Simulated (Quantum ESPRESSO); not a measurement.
**Run report: CuO, relaxation of cell and atoms (part 1 of 2)**

The run: relaxation of cell and atoms of CuO (Pm-3m, 2 atoms in the cell). Method and program: Kohn-Sham DFT of a periodic cell, LDA, JTH 2.0 LDA, no spin polarisation (Quantum ESPRESSO 7.5).

The structure was built on a prototype by a generator; it need not be a known phase.

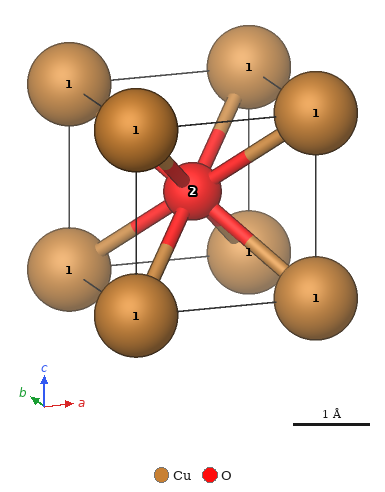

Fig. 1: The structure (ball-and-stick view of the cell of the calculation, seen slightly off an axis; atoms are numbered from 1 in the order of the input). Near neighbours in the crystal (not all of them lie inside the picture): Cu has 8 O at 2.21 Å; O has 8 Cu at 2.21 Å.

The input
```
&CONTROL
  calculation = 'vc-relax'
  prefix = 'pwscf'
  outdir = './tmp'
  pseudo_dir = './pseudo'
  tprnfor = .true.
  tstress = .true.
  disk_io = 'low'
  nstep = 40
  forc_conv_thr = 0.0004
  etot_conv_thr = 1d-05
/
&SYSTEM
  ibrav = 0
  nat = 2
  ntyp = 2
  ecutwfc = 54
  ecutrho = 324
  nbnd = 19
  occupations = 'smearing'
  smearing = 'fd'
  degauss = 0.00367493
/
&ELECTRONS
  conv_thr = 4d-10
  electron_maxstep = 120
  mixing_beta = 0.5
/
&IONS
  ion_dynamics = 'bfgs'
/
&CELL
  cell_dynamics = 'bfgs'
  press = 0
  press_conv_thr = 0.3
/
ATOMIC_SPECIES
Cu    63.5460 Cu.LDA_PW-JTH.UPF
O     15.9990 O.LDA_PW-JTH.UPF
CELL_PARAMETERS angstrom
   2.5525506100    0.0000000000    0.0000000000
   0.0000000000    2.5525506100    0.0000000000
   0.0000000000    0.0000000000    2.5525506100
ATOMIC_POSITIONS angstrom
Cu     0.0000000000    0.0000000000    0.0000000000
O      1.2762753050    1.2762753050    1.2762753050
K_POINTS automatic
10 10 10 0 0 0
```

Run as:
```bash
OMP_NUM_THREADS=1 pw.x -in pw.in > pw.out
```

Log
```
This program is part of the open-source Quantum ESPRESSO suite
     for quantum simulation of materials; please cite
         "P. Giannozzi et al., J. Phys.:Condens. Matter 21 395502 (2009);
         "P. Giannozzi et al., J. Phys.:Condens. Matter 29 465901 (2017);
         "P. Giannozzi et al., J. Chem. Phys. 152 154105 (2020);
          URL
     in publications or presentations arising from this work. More details at

     file Cu.LDA_PW-JTH.UPF: wavefunction(s)  3S 3P 0P 3D 0D renormalized
     file O.LDA_PW-JTH.UPF: wavefunction(s)  0S 2P 0P renormalized
     Message from routine setup:
     using ibrav=0 with symmetry is DISCOURAGED, use correct ibrav instead

     G-vector sticks info
     --------------------
     sticks:   dense  smooth     PW     G-vecs:    dense   smooth      PW
     Sum         593     401    137                11067     6031    1189

     Using Slab Decomposition

     bravais-lattice index     =            0
     lattice parameter (alat)  =       4.8236  a.u.
     unit-cell volume          =     112.2328 (a.u.)^3
     number of atoms/cell      =            2
     number of atomic types    =            2
     number of electrons       =        25.00
     number of Kohn-Sham states=           19
     kinetic-energy cutoff     =      54.0000  Ry
     charge density cutoff     =     324.0000  Ry
     scf convergence threshold =      4.0E-10
     mixing beta               =       0.5000
     number of iterations used =            8  plain     mixing
     energy convergence thresh.=      1.0E-05
     force convergence thresh. =      4.0E-04
     press convergence thresh. =      3.0E-01
     Exchange-correlation= SLA PW NOGX NOGC
                           (   1   4   0   0   0   0   0)
     nstep                     =           40

     celldm(1)=   4.823622  celldm(2)=   0.000000  celldm(3)=   0.000000
     celldm(4)=   0.000000  celldm(5)=   0.000000  celldm(6)=   0.000000

     crystal axes: (cart. coord. in units of alat)
               a(1) = (   1.000000   0.000000   0.000000 )
               a(2) = (   0.000000   1.000000   0.000000 )
               a(3) = (   0.000000   0.000000   1.000000 )

     reciprocal axes: (cart. coord. in units 2 pi/alat)
               b(1) = (  1.000000  0.000000  0.000000 )
               b(2) = (  0.000000  1.000000  0.000000 )
               b(3) = (  0.000000  0.000000  1.000000 )

     PseudoPot. # 1 for Cu read from file:
     Cu.LDA_PW-JTH.UPF
     Pseudo is Projector augmented-wave + core cor, Zval = 19.0
     Generated using ATOMPAW code
     Shape of augmentation charge: SINC**2
     Using radial grid of 1047 points,  6 beta functions with:
                l(1) =   0
                l(2) =   0
                l(3) =   1
                l(4) =   1
                l(5) =   2
                l(6) =   2
     Q(r) pseudized with 0 coefficients

     PseudoPot. # 2 for O  read from file:
     O.LDA_PW-JTH.UPF
     Pseudo is Projector augmented-wave + core cor, Zval =  6.0
     Generated using ATOMPAW code
     Shape of augmentation charge: SINC**2
     Using radial grid of  943 points,  4 beta functions with:
                l(1) =   0
                l(2) =   0
                l(3) =   1
                l(4) =   1
     Q(r) pseudized with 0 coefficients

     atomic species   valence    mass     pseudopotential
     Cu               19.00    63.54600     Cu( 1.00)
     O                 6.00    15.99900     O ( 1.00)

     48 Sym. Ops., with inversion, found

   Cartesian axes

     site n.     atom                  positions (alat units)
         1        Cu     tau(   1) = (   0.0000000   0.0000000   0.0000000  )
         2        O      tau(   2) = (   0.5000000   0.5000000   0.5000000  )

     number of k points=    56  Fermi-Dirac smearing, width (Ry)=  0.0037
                       cart. coord. in units 2pi/alat
        k(    1) = (   0.0000000   0.0000000   0.0000000), wk =   0.0020000
        k(    2) = (   0.0000000   0.0000000   0.1000000), wk =   0.0120000
        k(    3) = (   0.0000000   0.0000000   0.2000000), wk =   0.0120000
        k(    4) = (   0.0000000   0.0000000   0.3000000), wk =   0.0120000
        k(    5) = (   0.0000000   0.0000000   0.4000000), wk =   0.0120000
        k(    6) = (   0.0000000   0.0000000  -0.5000000), wk =   0.0060000
        k(    7) = (   0.0000000   0.1000000   0.1000000), wk =   0.0240000
        k(    8) = (   0.0000000   0.1000000   0.2000000), wk =   0.0480000
        k(    9) = (   0.0000000   0.1000000   0.3000000), wk =   0.0480000
        k(   10) = (   0.0000000   0.1000000   0.4000000), wk =   0.0480000
        k(   11) = (   0.0000000   0.1000000  -0.5000000), wk =   0.0240000
        k(   12) = (   0.0000000   0.2000000   0.2000000), wk =   0.0240000
        k(   13) = (   0.0000000   0.2000000   0.3000000), wk =   0.0480000
        k(   14) = (   0.0000000   0.2000000   0.4000000), wk =   0.0480000
        k(   15) = (   0.0000000   0.2000000  -0.5000000), wk =   0.0240000
        k(   16) = (   0.0000000   0.3000000   0.3000000), wk =   0.0240000
        k(   17) = (   0.0000000   0.3000000   0.4000000), wk =   0.0480000
        k(   18) = (   0.0000000   0.3000000  -0.5000000), wk =   0.0240000
        k(   19) = (   0.0000000   0.4000000   0.4000000), wk =   0.0240000
        k(   20) = (   0.0000000   0.4000000  -0.5000000), wk =   0.0240000
        k(   21) = (   0.0000000  -0.5000000  -0.5000000), wk =   0.0060000
        k(   22) = (   0.1000000   0.1000000   0.1000000), wk =   0.0160000
        k(   23) = (   0.1000000   0.1000000   0.2000000), wk =   0.0480000
        k(   24) = (   0.1000000   0.1000000   0.3000000), wk =   0.0480000
        k(   25) = (   0.1000000   0.1000000   0.4000000), wk =   0.0480000
        k(   26) = (   0.1000000   0.1000000  -0.5000000), wk =   0.0240000
        k(   27) = (   0.1000000   0.2000000   0.2000000), wk =   0.0480000
        k(   28) = (   0.1000000   0.2000000   0.3000000), wk =   0.0960000
        k(   29) = (   0.1000000   0.2000000   0.4000000), wk =   0.0960000
        k(   30) = (   0.1000000   0.2000000  -0.5000000), wk =   0.0480000
        k(   31) = (   0.1000000   0.3000000   0.3000000), wk =   0.0480000
        k(   32) = (   0.1000000   0.3000000   0.4000000), wk =   0.0960000
        k(   33) = (   0.1000000   0.3000000  -0.5000000), wk =   0.0480000
        k(   34) = (   0.1000000   0.4000000   0.4000000), wk =   0.0480000
        k(   35) = (   0.1000000   0.4000000  -0.5000000), wk =   0.0480000
        k(   36) = (   0.1000000  -0.5000000  -0.5000000), wk =   0.0120000
        k(   37) = (   0.2000000   0.2000000   0.2000000), wk =   0.0160000
        k(   38) = (   0.2000000   0.2000000   0.3000000), wk =   0.0480000
        k(   39) = (   0.2000000   0.2000000   0.4000000), wk =   0.0480000
        k(   40) = (   0.2000000   0.2000000  -0.5000000), wk =   0.0240000
        k(   41) = (   0.2000000   0.3000000   0.3000000), wk =   0.0480000
        k(   42) = (   0.2000000   0.3000000   0.4000000), wk =   0.0960000
        k(   43) = (   0.2000000   0.3000000  -0.5000000), wk =   0.0480000
        k(   44) = (   0.2000000   0.4000000   0.4000000), wk =   0.0480000
        k(   45) = (   0.2000000   0.4000000  -0.5000000), wk =   0.0480000
        k(   46) = (   0.2000000  -0.5000000  -0.5000000), wk =   0.0120000
        k(   47) = (   0.3000000   0.3000000   0.3000000), wk =   0.0160000
        k(   48) = (   0.3000000   0.3000000   0.4000000), wk =   0.0480000
        k(   49) = (   0.3000000   0.3000000  -0.5000000), wk =   0.0240000
        k(   50) = (   0.3000000   0.4000000   0.4000000), wk =   0.0480000
        k(   51) = (   0.3000000   0.4000000  -0.5000000), wk =   0.0480000
        k(   52) = (   0.3000000  -0.5000000  -0.5000000), wk =   0.0120000
        k(   53) = (   0.4000000   0.4000000   0.4000000), wk =   0.0160000
        k(   54) = (   0.4000000   0.4000000  -0.5000000), wk =   0.0240000
        k(   55) = (   0.4000000  -0.5000000  -0.5000000), wk =   0.0120000
        k(   56) = (  -0.5000000  -0.5000000  -0.5000000), wk =   0.0020000

     Dense  grid:    11067 G-vectors     FFT dimensions: (  27,  27,  27)

     Smooth grid:     6031 G-vectors     FFT dimensions: (  24,  24,  24)

     Check: negative core charge=   -0.000004

     Initial potential from superposition of free atoms

     starting charge      24.9998, renormalised to      25.0000
     Starting wfcs are   26 randomized atomic wfcs

     Self-consistent Calculation

     iteration #  1     ecut=    54.00 Ry     beta= 0.50
     Davidson diagonalization with overlap
     ethr =  1.00E-02,  avg # of iterations =  4.5

     total energy              =    -521.55779333 Ry
     estimated scf accuracy    <       1.13829455 Ry

     iteration #  2     ecut=    54.00 Ry     beta= 0.50
     Davidson diagonalization with overlap
     ethr =  4.55E-03,  avg # of iterations =  2.0

     total energy              =    -521.97479345 Ry
     estimated scf accuracy    <       2.12863734 Ry

     iteration #  3     ecut=    54.00 Ry     beta= 0.50
     Davidson diagonalization with overlap
     ethr =  4.55E-03,  avg # of iterations =  2.0

     total energy              =    -522.31548537 Ry
     estimated scf accuracy    <       0.00949312 Ry

     iteration #  4     ecut=    54.00 Ry     beta= 0.50
     Davidson diagonalization with overlap
     ethr =  3.80E-05,  avg # of iterations =  2.4

     total energy              =    -522.31836985 Ry
     estimated scf accuracy    <       0.00928294 Ry

     iteration #  5     ecut=    54.00 Ry     beta= 0.50
     Davidson diagonalization with overlap
     ethr =  3.71E-05,  avg # of iterations =  1.2

     total energy              =    -522.32038533 Ry
     estimated scf accuracy    <       0.00010565 Ry

     iteration #  6     ecut=    54.00 Ry     beta= 0.50
     Davidson diagonalization with overlap
     ethr =  4.23E-07,  avg # of iterations =  2.3

     total energy              =    -522.32039919 Ry
     estimated scf accuracy    <       0.00003227 Ry

     iteration #  7     ecut=    54.00 Ry     beta= 0.50
     Davidson diagonalization with overlap
     ethr =  1.29E-07,  avg # of iterations =  1.0

     total energy              =    -522.32040010 Ry
     estimated scf accuracy    <       0.00000350 Ry

     iteration #  8     ecut=    54.00 Ry     beta= 0.50
     Davidson diagonalization with overlap
     ethr =  1.40E-08,  avg # of iterations =  1.9

     total energy              =    -522.32040084 Ry
     estimated scf accuracy    <          5.2E-09 Ry

     iteration #  9     ecut=    54.00 Ry     beta= 0.50
     Davidson diagonalization with overlap
     ethr =  2.09E-11,  avg # of iterations =  3.9

     total energy              =    -522.32040085 Ry
     estimated scf accuracy    <          1.0E-09 Ry

     iteration # 10     ecut=    54.00 Ry     beta= 0.50
     Davidson diagonalization with overlap
     ethr =  3.99E-12,  avg # of iterations =  2.0

     total energy              =    -522.32040084 Ry
     estimated scf accuracy    <          7.7E-09 Ry

[... 72 further cycles ...]
     iteration #  3     ecut=    54.00 Ry     beta= 0.50
     Davidson diagonalization with overlap
     ethr =  3.93E-03,  avg # of iterations =  2.0

     total energy              =    -522.32014758 Ry
     estimated scf accuracy    <       0.00338340 Ry

     iteration #  4     ecut=    54.00 Ry     beta= 0.50
     Davidson diagonalization with overlap
     ethr =  1.35E-05,  avg # of iterations =  2.1

     total energy              =    -522.32039851 Ry
     estimated scf accuracy    <       0.00036134 Ry

     iteration #  5     ecut=    54.00 Ry     beta= 0.50
     Davidson diagonalization with overlap
     ethr =  1.45E-06,  avg # of iterations =  2.1

     total energy              =    -522.32041653 Ry
     estimated scf accuracy    <       0.00005708 Ry

     iteration #  6     ecut=    54.00 Ry     beta= 0.50
     Davidson diagonalization with overlap
     ethr =  2.28E-07,  avg # of iterations =  2.0

     total energy              =    -522.32043192 Ry
     estimated scf accuracy    <       0.00002712 Ry

     iteration #  7     ecut=    54.00 Ry     beta= 0.50
     Davidson diagonalization with overlap
     ethr =  1.08E-07,  avg # of iterations =  1.2

     total energy              =    -522.32043798 Ry
     estimated scf accuracy    <       0.00000295 Ry

     iteration #  8     ecut=    54.00 Ry     beta= 0.50
     Davidson diagonalization with overlap
     ethr =  1.18E-08,  avg # of iterations =  1.4

     total energy              =    -522.32043854 Ry
     estimated scf accuracy    <       0.00000002 Ry

     iteration #  9     ecut=    54.00 Ry     beta= 0.50
     Davidson diagonalization with overlap
     ethr =  6.25E-11,  avg # of iterations =  3.5

     total energy              =    -522.32043855 Ry
     estimated scf accuracy    <          2.8E-09 Ry

     iteration # 10     ecut=    54.00 Ry     beta= 0.50
     Davidson diagonalization with overlap
     ethr =  1.12E-11,  avg # of iterations =  1.2

     total energy              =    -522.32043855 Ry
     estimated scf accuracy    <          4.6E-10 Ry

     iteration # 11     ecut=    54.00 Ry     beta= 0.50
     Davidson diagonalization with overlap
     ethr =  1.82E-12,  avg # of iterations =  2.0

     total energy              =    -522.32043855 Ry
     estimated scf accuracy    <          3.5E-11 Ry

     iteration # 12     ecut=    54.00 Ry     beta= 0.50
     Davidson diagonalization with overlap
     ethr =  1.40E-13,  avg # of iterations =  1.3

     End of self-consistent calculation

          k = 0.0000 0.0000 0.0000 (   739 PWs)   bands (ev):

   -94.2227 -52.0254 -52.0254 -52.0254  -2.5956  13.5613  13.5613  15.1622
    15.1622  15.1622  15.5043  15.5043  15.5043  18.4797  33.2908  33.2908
    37.9043  37.9043  37.9043

          k = 0.0000 0.0000 0.0999 (   743 PWs)   bands (ev):

   -94.2223 -52.0312 -52.0250 -52.0250  -2.4759  13.1912  13.5910  14.7059
    14.7059  14.7918  15.5111  16.0049  16.0049  19.2118  32.6183  33.3859
    37.7146  37.7146  38.6529

          k = 0.0000 0.0000 0.1997 (   747 PWs)   bands (ev):

   -94.2210 -52.0461 -52.0238 -52.0238  -2.1420  11.8266  13.6695  14.1971
    14.1971  14.9029  15.5288  16.6357  16.6357  20.4982  31.0137  33.6707
    37.1554  37.1554  40.6014

          k = 0.0000 0.0000 0.2996 (   759 PWs)   bands (ev):

   -94.2195 -52.0646 -52.0223 -52.0223  -1.6778  10.2680  13.7681  13.8004
    13.8004  15.3958  15.5509  17.1965  17.1965  21.7950  29.0170  34.1285
    36.3775  36.3775  42.5592

          k = 0.0000 0.0000 0.3995 (   772 PWs)   bands (ev):

   -94.2183 -52.0795 -52.0211 -52.0211  -1.2450   9.0985  13.5490  13.5490
    13.8492  15.5688  15.8683  17.5927  17.5927  23.1090  27.0238  34.6599
    35.7094  35.7094  40.6827

          k = 0.0000 0.0000-0.4993 (   756 PWs)   bands (ev):

   -94.2178 -52.0852 -52.0207 -52.0207  -1.0614   8.6592  13.4631  13.4631
    13.8805  15.5756  16.0615  17.7376  17.7376  24.0880  25.7672  34.9389
    35.4493  35.4493  39.9499

          k = 0.0000 0.0999 0.0999 (   750 PWs)   bands (ev):

   -94.2218 -52.0308 -52.0306 -52.0245  -2.3591  13.2230  13.2454  14.1292
    14.5343  15.3106  15.4534  15.7847  16.2762  19.8591  32.5083  32.9751
    37.3444  37.5915  39.5012

          k = 0.0000 0.0999 0.1997 (   761 PWs)   bands (ev):

   -94.2206 -52.0456 -52.0295 -52.0233  -2.0337  11.8890  13.3269  14.0770
    14.1846  15.1981  15.4421  16.2215  16.7518  21.0438  31.0772  33.0388
    36.8939  37.1935  41.3172
```

The LDA cell relaxation behind this (2 atoms in its input) took 3 min on one thread of AMD EPYC 7571. The host was shared, so the time is rough.
